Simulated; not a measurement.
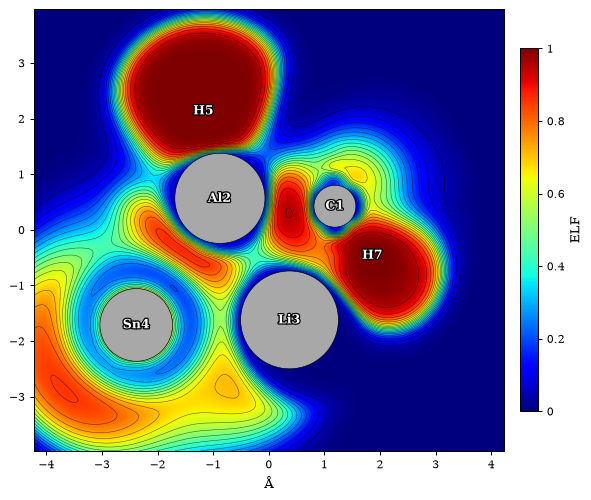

The picture shows: CH4AlLiSn (triplet). ELF on the plane of atoms Al2, C1 and H7. Grey discs cover the atomic cores.

Geometry: B3LYP-D3(BJ)/def2-SVP; core potentials replace the inner electrons of Sn.

Theory: isolated molecule in a Gaussian basis; Kohn-Sham density functional theory, functional PBE0.

```xyz
8

C    -0.4438    0.9540   -1.3860
Al   -0.2377    0.1304    0.5052
Li   -2.4545    0.7569   -0.5134
Sn   -2.4588   -0.3229    2.0234
H     1.3346   -0.0812    0.6808
H     0.0574    0.2385   -2.0628
H    -1.3481    1.2747   -1.9541
H     0.1977    1.8538   -1.3744
```

Q: Describe what can be read from this map.

A:
- Atoms in the plane: C, Al, Li, Sn and H.
- C–Al (2.07 Å): the ELF peaks at about 0.95 between the atoms; a polar covalent bond.
- C–Li (2.20 Å): the ELF peaks at about 0.80 in the valence shell of C, 0.8 Å from its nucleus, and is about 0.65 at the midpoint.
- Al–Sn (2.73 Å): the ELF peaks at about 0.85 between the atoms (a covalent bond).
- C–H (1.12 Å): the ELF climbs to about 1 towards the hydrogen, as it does in any bond to H (a covalent bond by its length).
- Al–H (1.60 Å): the ELF climbs to about 1 towards the hydrogen.

Cost: the run behind this (8 atoms in its input) took 9.9 s on 2 threads of Arm Neoverse V2. The command was `dft run input.yaml --threads 2 --pin off --max-ram 4350MiB --events-out events.jsonl --progress --plain --runs-dir runs`. The host was shared, and the program was a development build.
